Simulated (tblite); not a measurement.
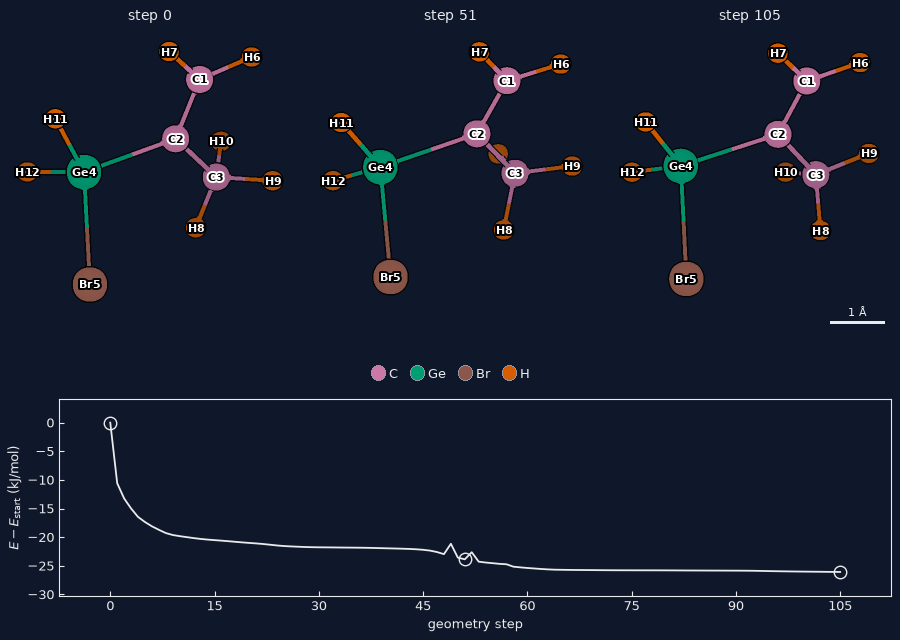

Frames of a relaxation of C₃H₇BrGe, marked on the history of the run. A ball-and-stick model, seen at a tilt.

These are results of tblite 0.8.0, GFN2-xTB geometry optimisation, gas phase, not measurements. 

### Describe the path.

The atom that moves furthest after the best rigid fit is H10 (0.88 Å). Largest moves by element: H 0.88 Å, Br 0.25 Å, C 0.19 Å, Ge 0.16 Å. Among the contacts that change: C2–Ge4 1.917 → 1.970 Å, Ge4–H12 1.568 → 1.517 Å, Ge4–H11 1.554 → 1.514 Å, C3–H10 1.130 → 1.092 Å. Among the angles between lasting bonds that change: C2–C3–H8 117.2° → 110.0°, C2–Ge4–H11 107.4° → 113.3°, H9–C3–H10 103.4° → 109.0°. Among other motions, groups turn about C2–C3 by about 50°. The energy falls by 26.1 kJ/mol in 105 geometry steps. Cost: 0.45 s on 1 thread of Arm Neoverse V2, with other jobs on the host. From step 0 to 51: H10 moves most (0.50 Å), energy −23.9 kJ/mol. From step 51 to 105: H10 moves most (0.42 Å), energy −2.20 kJ/mol.
